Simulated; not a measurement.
CH$_{6}$AlGaSi

```tsv
atom	x (Å)	y (Å)	z (Å)
C	-2.7464	-2.6639	0.2352
Al	-1.2211	-1.5543	-0.1666
Ga	-3.6739	-2.6374	2.0543
Si	-1.5378	0.7318	-1.0164
H	-2.9853	1.0782	-1.2113
H	-0.8573	0.9386	-2.3384
H	-0.9680	1.7585	-0.0797
H	-2.4906	-3.7384	0.1314
H	-3.5907	-2.4293	-0.4447
H	0.2548	-2.0663	0.1664
```

Geometry: PBE0-D3(BJ)/def2-SVP.

Computed with an electronic-structure code, isolated molecule in a Gaussian basis; Kohn-Sham density functional theory, functional PBE0.

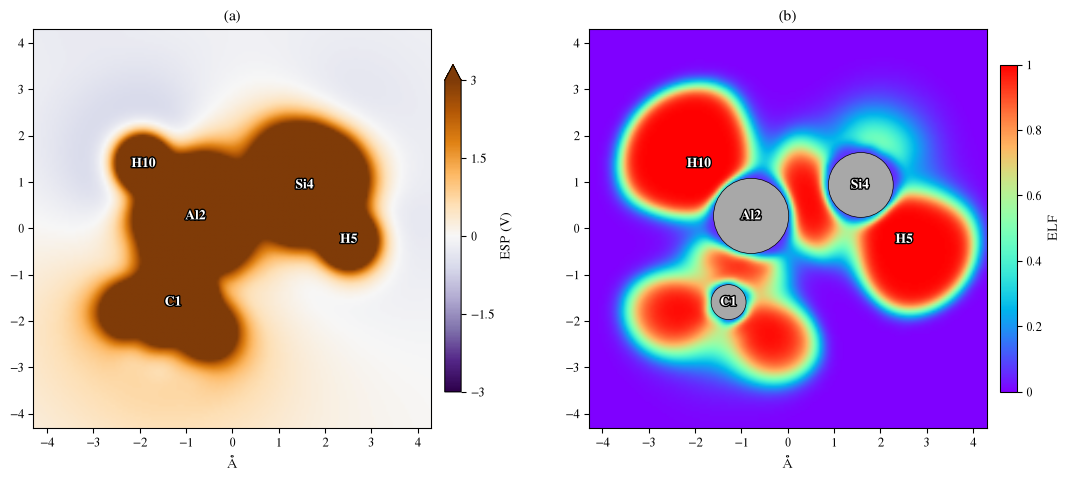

Figure 1. (a) electrostatic potential; (b) electron localisation function on the plane of atoms Si4, Al2 and H10. Grey discs cover the atomic cores in the ELF map.

Question: Read the bonding off the picture.

Answer: The section cuts through C, Al, Si and H sites.
C–Al (1.93 Å): the ELF peaks at about 0.95 between the atoms, as expected for a polar covalent bond.
Al–Si (2.46 Å): the ELF peaks at about 1 between the atoms; a covalent bond.
Si–H (1.50 Å): the ELF climbs to about 1 towards the hydrogen, as it does in any bond to H.
Al–H (1.60 Å): the ELF climbs to about 1 towards the hydrogen.
In this plane, outside the dense part of the molecule, the potential is most negative (−0.6 V) near H10.

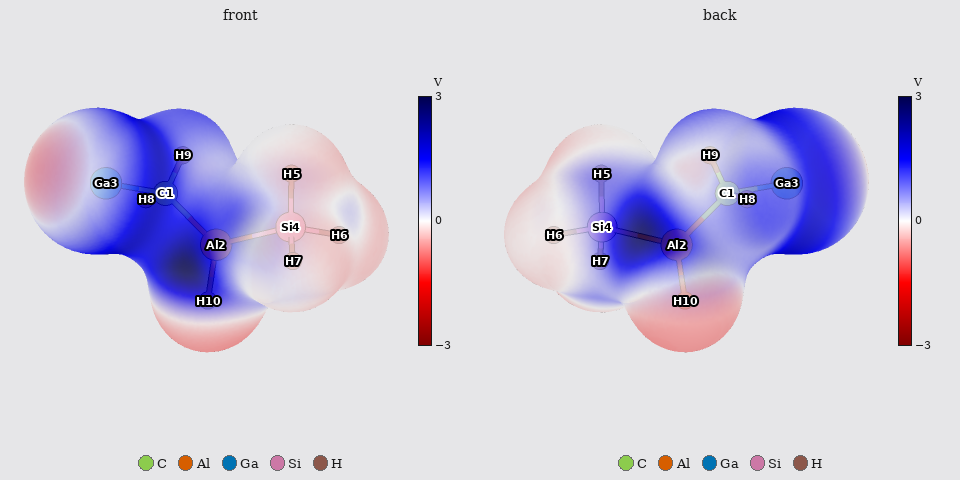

Figure 2. The electrostatic potential painted on the density surface at 0.002 e/bohr³, seen from the front and from behind; the colour scale runs from red (negative) to blue (positive).

Question: Which sites attract a positive test charge, and which a negative one?

Answer: A positive charge is drawn to the negative regions and a negative charge to the positive ones. The most negative region (about −0.6 V, or −14 kcal/mol for a unit charge) lies over H10, the most positive (about +2.8 V, or +65 kcal/mol for a unit charge) over Al2.

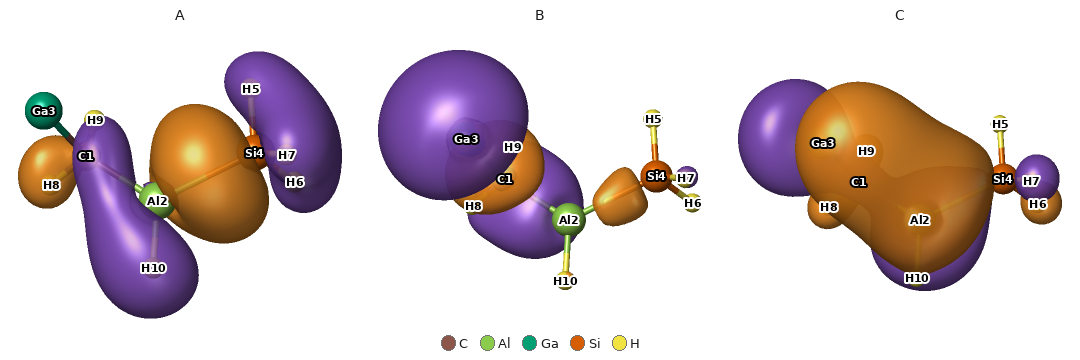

Figure 3. Three frontier orbitals at ±0.06 Å⁻³ᐟ² (orange and purple are the two phases), in no order.

Question: Order the three orbitals by energy and name them.

Answer: A is the HOMO−1 (−7.31 eV). By Hirshfeld shares it lies mainly on Si4 (about 40 %), Al2 (about 30 %) and H10 (about 10 %). B is the HOMO (−5.98 eV). By Hirshfeld shares it lies mainly on Ga3 (about 55 %), C1 (about 25 %) and Al2 (about 10 %). C is the LUMO (−1.85 eV). Its weight (Hirshfeld) is mainly on Ga3 (about 45 %), Al2 (about 35 %), Si4 (about 10 %) and C1 (about 5 %).

Question: What is the HOMO–LUMO gap?

Answer: 4.13 eV between the orbital energies.

Cost: the run behind this (10 atoms in its input) took 12 s (wall time) on 2 threads of Arm Neoverse V1. Launch command: `dft run input.yaml --threads 2 --pin off --max-ram 4350MiB --events-out events.jsonl --progress --plain --runs-dir runs`. The host was shared with other jobs. The program was a development build.
